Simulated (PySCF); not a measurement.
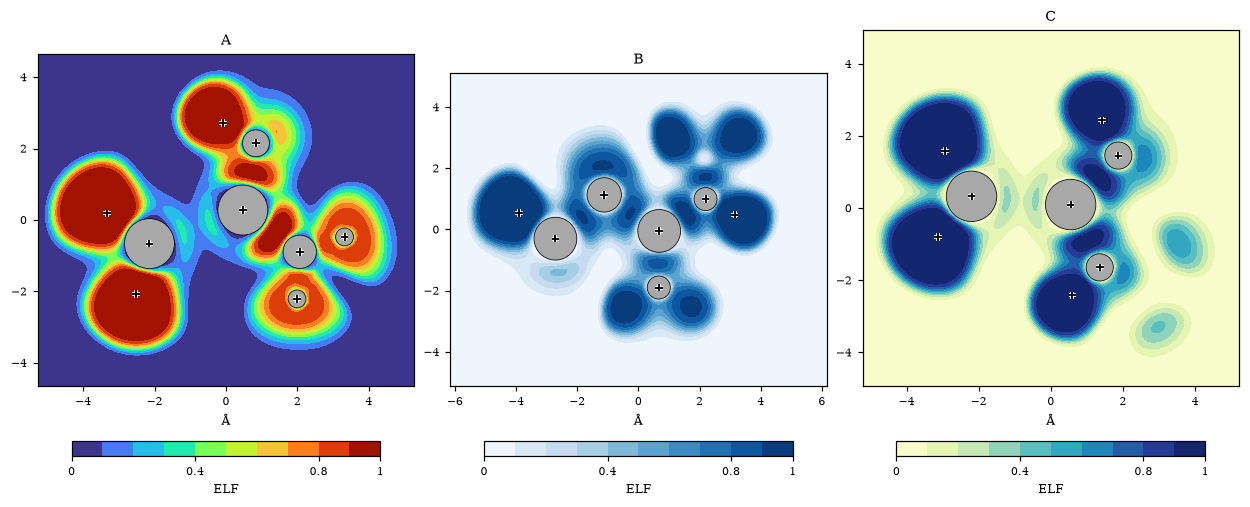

The electron localisation function of 3 systems, each on a plane through atoms (crosses mark nuclei in the plane; grey discs cover the cores).

Level of theory: PBE0/pcSseg-1, SCF density, gas phase, non-relativistic (PySCF 2.14.0).

System 1: C4H10SSi2, the plane of atoms S4, Si5 and H11. Geometry: GFN2-xTB.

```xyz
17

C    -2.2870   -2.2104    0.3064
C    -2.1282   -0.9225    0.0418
Si   -0.4784   -0.0545    0.0537
S     1.1130   -1.4266    0.5435
Si    2.9168   -0.3441    0.1291
C    -0.3405    1.7768    0.4822
C    -0.1551    1.4638   -1.0163
H    -3.2549   -2.6861    0.2924
H    -1.4463   -2.8390    0.5487
H    -2.9899   -0.3138   -0.1964
H     3.9489   -1.2564    0.5871
H     2.8996    0.9031    0.8823
H     2.9846   -0.0897   -1.3042
H     0.5303    2.1648    0.9916
H    -1.2248    2.3443    0.7331
H    -0.9260    1.8447   -1.6702
H     0.8310    1.6578   -1.4150
```

System 2: C5H11F3Si2 (SMILES C[Si]1(CC(F)(F)F)C[SiH2]C1), the plane of atoms H18, Si9 and H19. Geometry: GFN2-xTB.

```yaml
atoms:
  - { symbol: C, position_ang: [0.0489, 2.1860, -0.0630] }
  - { symbol: Si, position_ang: [0.1644, 0.3026, 0.1325] }
  - { symbol: C, position_ang: [-1.5265, -0.4335, 0.6690] }
  - { symbol: C, position_ang: [-2.5872, -0.0994, -0.3228] }
  - { symbol: F, position_ang: [-2.8582, 1.2172, -0.3782] }
  - { symbol: F, position_ang: [-2.2645, -0.4627, -1.5775] }
  - { symbol: F, position_ang: [-3.7680, -0.7002, -0.0638] }
  - { symbol: C, position_ang: [1.5396, -0.3490, 1.3045] }
  - { symbol: Si, position_ang: [2.3547, -1.3548, -0.1124] }
  - { symbol: C, position_ang: [0.9859, -0.6897, -1.2872] }
  - { symbol: H, position_ang: [-0.5726, 2.4594, -0.9100] }
  - { symbol: H, position_ang: [1.0346, 2.6111, -0.2216] }
  - { symbol: H, position_ang: [-0.3784, 2.6535, 0.8193] }
  - { symbol: H, position_ang: [-1.8466, -0.0511, 1.6356] }
  - { symbol: H, position_ang: [-1.4672, -1.5176, 0.7340] }
  - { symbol: H, position_ang: [2.1731, 0.4333, 1.7101] }
  - { symbol: H, position_ang: [1.2028, -0.9428, 2.1489] }
  - { symbol: H, position_ang: [3.7048, -0.9125, -0.4616] }
  - { symbol: H, position_ang: [2.3258, -2.8045, 0.0886] }
  - { symbol: H, position_ang: [0.3645, -1.4535, -1.7452] }
  - { symbol: H, position_ang: [1.3613, -0.0747, -2.0995] }
```

System 3: C3H9BF2Si2 (SMILES C[Si]1(B(F)F)C[SiH2]C1), the plane of atoms Si2, B3 and F4. Geometry: GFN2-xTB.

```xyz
17

C    -1.8338   -1.2003   -0.1386
Si   -0.5394    0.1997   -0.0980
B    -1.2597    2.0165   -0.3941
F    -0.4999    3.0982   -0.4051
F    -2.5311    2.3121   -0.6027
C     1.0009   -0.2265   -1.1869
Si    2.1460   -0.3544    0.3460
C     0.6239    0.0516    1.4397
H    -2.3400   -1.2443   -1.0983
H    -1.3664   -2.1644    0.0332
H    -2.5944   -1.0604    0.6237
H     1.2892    0.5468   -1.8941
H     0.9074   -1.1474   -1.7551
H     3.2105    0.6496    0.3918
H     2.7034   -1.6911    0.5682
H     0.7270    0.9619    2.0244
H     0.3493   -0.7354    2.1361
```

Question: Which map belongs to which system?

Answer: Panel A is system 3, C3H9BF2Si2: the plane holds C, Si, B, F and H. B–F (1.32 Å): the ELF peaks at about 0.85 between the atoms; a polar covalent bond. Panel B is system 1, C4H10SSi2: the plane holds C, Si, S and H. C–Si (1.86 Å): the ELF peaks at about 0.95 between the atoms: a shared electron pair. Panel C is system 2, C5H11F3Si2: the plane holds C, Si and H. C–Si (1.90 Å): the ELF peaks at about 0.95 between the atoms: a covalent bond.

Time and hardware: 3 timed runs behind this (PBE0/pcSseg-1 NMR shielding; inputs of 17 to 21 atoms) took 30 s to 3.4 min of wall time each, on one thread of Intel Xeon 6975P-C or Intel Xeon at 2.5 GHz. The hosts were shared with other jobs.
